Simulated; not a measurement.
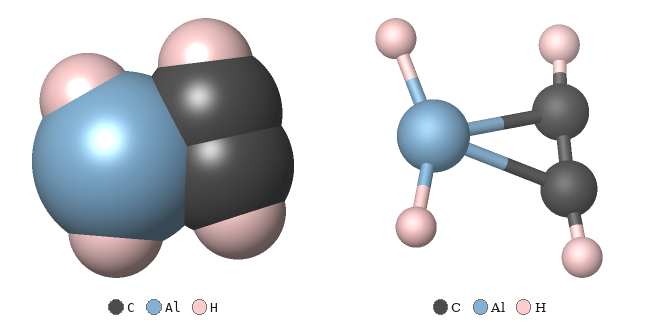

Figure made from data computed with an electronic-structure code.

The same structure drawn twice, from different directions.

The species has charge +1 and is a spin singlet.

Which formula does it have?

Answer. C₂H₄Al⁺, 7 atoms: 2 carbon, 4 hydrogen and 1 aluminium.

How many bonds of each kind are drawn?

Answer. 2 C–Al, 2 C–H, 2 Al–H, 1 C–C. Sticks follow a distance rule.

Give the symmetry (Schoenflies symbol).

Answer. C2v.

How many sets of symmetry-equivalent atoms are there?

Answer. 4: 2 C, 1 Al, 2 H, 2 H.

The PBE0-D4/def2-TZVP run behind this (7 atoms in its input) took 12 s on 2 threads of Arm Neoverse V1. The host was shared, so the time is rough. The program was a development build.
